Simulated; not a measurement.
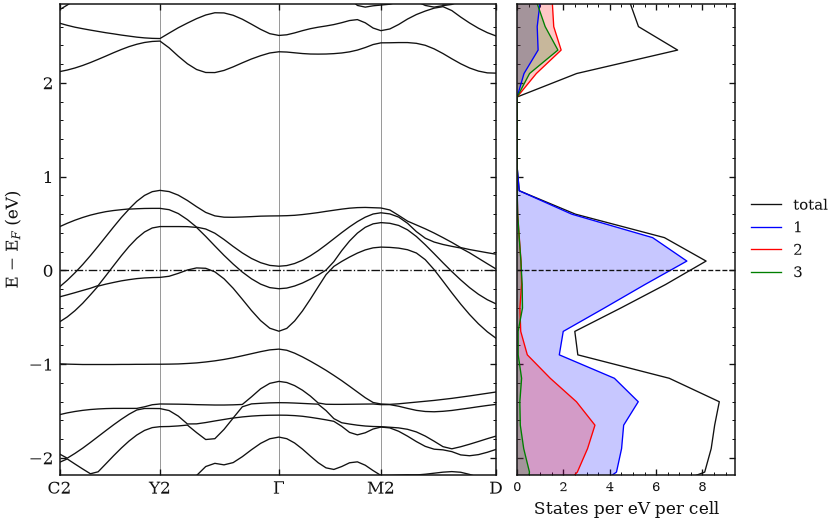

Band structure and density of states. Energies are counted from the Fermi level. The partial curves are projected on Löwdin-orthogonalised atomic shells.

The material is K₂NaGe₂B, space group C2/m, 12 atoms in the cell, a structure borrowed from another compound; a = 5.08 Å, b = 6.86 Å, c = 10.83 Å, α = 95.30°, β = 76.44°, γ = 111.72°.

DFT with r2SCAN, PAW plane waves, no spin polarisation, 7×5×3 k mesh, 500 eV cutoff, Fermi-Dirac smearing of 0.084 eV.

Question: Assign each number in the legend. The candidates: B 2p, Ge 4p, K 4s.

Answer: 1 is Ge 4p; 2 is B 2p; 3 is K 4s.

Question: Metal, semiconductor or insulator?

Answer: A metal: 3 bands cross the Fermi level along this path.

The structure was built from a prototype or by substitution, so it need not be a known phase. The atoms aren't at rest in this cell (largest force 2.9 eV/Å), so the relaxed material can differ.

Timing: the run behind this (12 atoms in its input) took 5.3 min (wall time) on one thread (processor not recorded). The program was a development build.
